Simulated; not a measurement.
AlClFH₂NSi

```csv
atom,x (Å),y (Å),z (Å)
Al,0.0923,0.6396,0.1329
Cl,-0.3572,1.6224,-1.7056
F,0.9510,1.8948,1.2665
N,-1.1915,0.8843,1.4979
Si,-0.4095,2.0018,2.4836
H,-2.1193,0.4990,1.6307
H,0.9373,-0.6871,0.0676
```

Geometry: B3LYP/6-31G*.

Level of theory: isolated molecule in a Gaussian basis; Kohn-Sham density functional theory, functional PBE0.

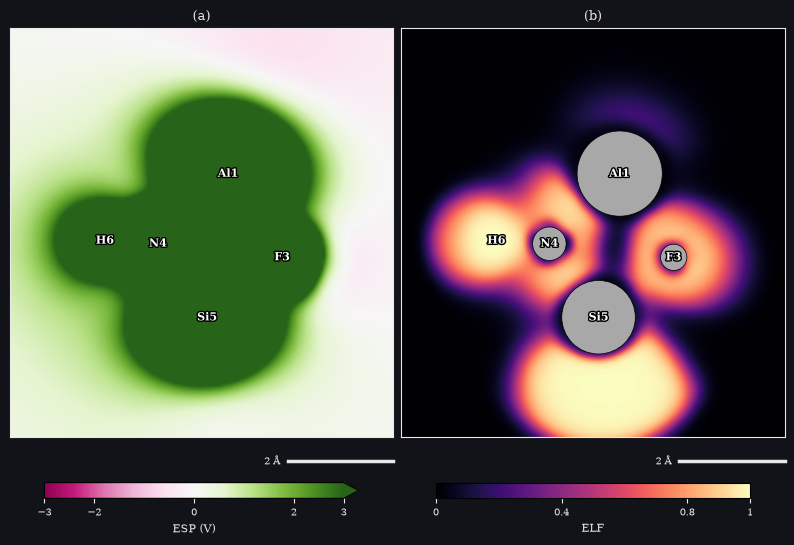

Figure 1. (a) electrostatic potential; (b) electron localisation function on the plane of atoms F3, Si5 and N4. Grey discs cover the atomic cores in the ELF map.

Question: Describe what can be read from this map.

Answer: Atoms in the plane: Al, F, N, Si and H. Si–N (1.68 Å): the ELF peaks at about 0.90 between the atoms: a polar covalent bond. Si–F (1.83 Å): the ELF peaks at about 0.85 in the valence shell of F, 0.5 Å from its nucleus, and is about 0.50 at the midpoint. Al–N (1.89 Å): the ELF peaks at about 0.90 in the valence shell of N, 0.7 Å from its nucleus, and is about 0.65 at the midpoint. Al–F (1.90 Å): the ELF peaks at about 0.85 in the valence shell of F, 0.5 Å from its nucleus, and is about 0.40 at the midpoint. Al–Si (2.76 Å): the ELF is about 0.15 at the midpoint. The ELF also peaks beside Si5 and F3, away from the bonds: lone-pair regions. In this plane, outside the dense part of the molecule, the potential is most negative (−0.5 V) near Cl2, which lies off the plane.

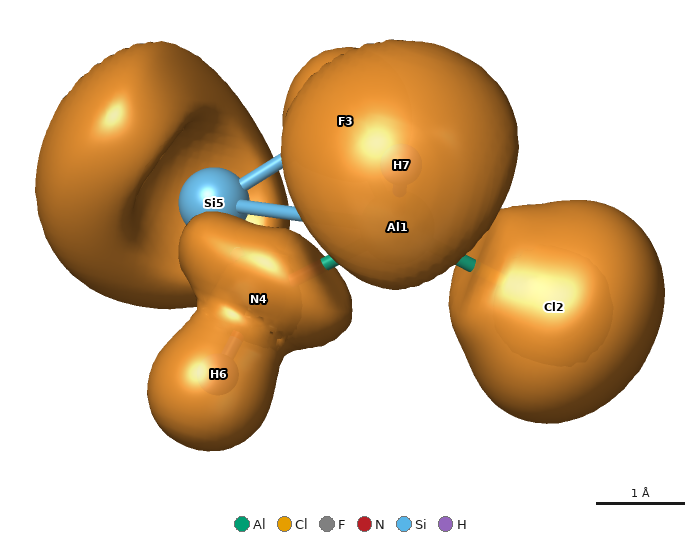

Figure 2. Isosurface of the electron localisation function at 0.75 (orange), seen at a tilt. Only the valence region is drawn (cores and ρ < 0.01 e/Å³ removed).

Question: Describe the localisation domains.

Answer: The ELF exceeds this value in one region around a hydrogen nucleus, one region on Cl in which the atom's valence shell and bonds are merged, one lobe on Si, pointing away from the bonds (lone pairs), one region wrapped around F (its valence shell) and one joined region spread over several atoms (H, N), in which their bonds and any lone pairs are merged.

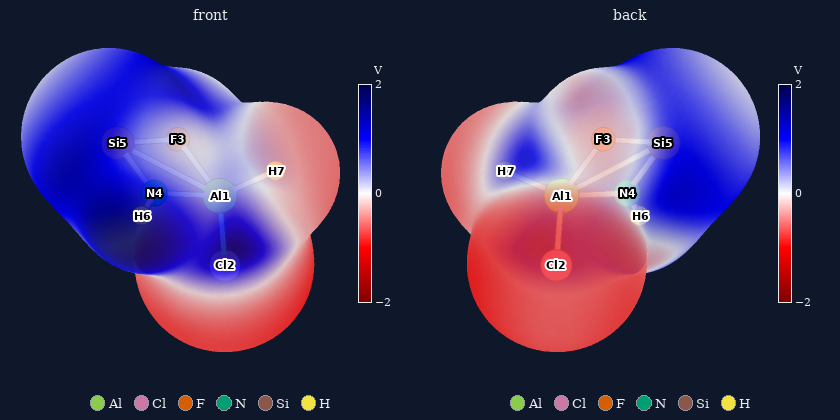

Figure 3. The molecular electrostatic potential painted on the density surface at 0.001 e/bohr³, seen from the front and from behind; the colour scale runs from red (negative) to blue (positive).

Question: Where is the surface potential most negative and most positive?

Answer: The most negative region (about −0.9 V, or −21 kcal/mol for a unit charge) lies over Cl2, the most positive (about +1.8 V, or +42 kcal/mol for a unit charge) over H6.

Question: How polar is the molecule by this calculation?

Answer: Its dipole moment is 3.82 D.

The run behind this (7 atoms in its input) took 32 s (wall time) on one thread of Intel Xeon at 2.5 GHz (Skylake/Cascade Lake). The command was `dft run input.yaml --threads 1 --pin off --max-ram 2610MiB --events-out events.jsonl --progress --plain --runs-dir runs`. The host was shared with other jobs. The program was a development build.
